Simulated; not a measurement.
System: Cs$_{2}$Au, space group P6/mmm, 3 atoms in the cell.

Space group P6/mmm (No. 191). a = 6.382 Å, b = 6.382 Å, c = 4.284 Å, α = 90.00°, β = 90.00°, γ = 120.00°
| atom | site | symmetry | x | y | z |
| --- | --- | --- | --- | --- | --- |
| Cs | 2d | -6m2 | 0.3333 | 0.6667 | 0.5000 |
| Au | 1a | 6/mmm | 0.0000 | 0.0000 | 0.0000 |

DFT PBE, scalar-relativistic, plane waves, PAW, no spin polarisation, 12×12×12 k mesh, 420 eV cutoff, Gaussian smearing of 0.1 eV.

What does the calculation give for the electronic structure? The path is Γ–M–K–Γ–A–L–H–A|L–M|H–K.

A metal: 2 bands cross the Fermi level along this path. Bands cross the Fermi level on every line of the path. At A the nearest levels lie 0.46 eV below and 0.92 eV above the Fermi level. The density of states at the Fermi level isn't well fixed here: it changes fast, and within 0.3 eV it runs from 1.1 to 4.7 per eV and cell.

The structure is an invented one, so it need not be a known or stable phase. Spin-orbit coupling is left out, which matters for Au.

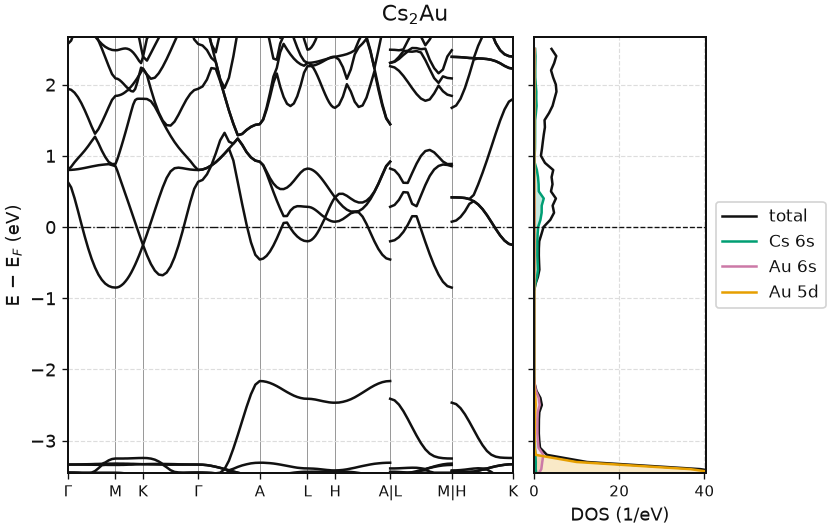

Band structure and density of states. Energies are counted from the Fermi level. The partial curves are projected on Löwdin-orthogonalised atomic shells; they sum to less than the total at higher energies, where shells without a projector contribute.

Time and hardware: the PBE single point behind this (3 atoms in its input) took 88 s on one thread of Intel Xeon Platinum 8259CL (Skylake/Cascade Lake), with a peak memory of 0.88 GiB. Command: `dft run input.yaml --threads 1 --pin off --max-ram 2048MiB --backend cpu --events-out ev --progress --plain --runs-dir out`. The host was shared, and the program was a development build.
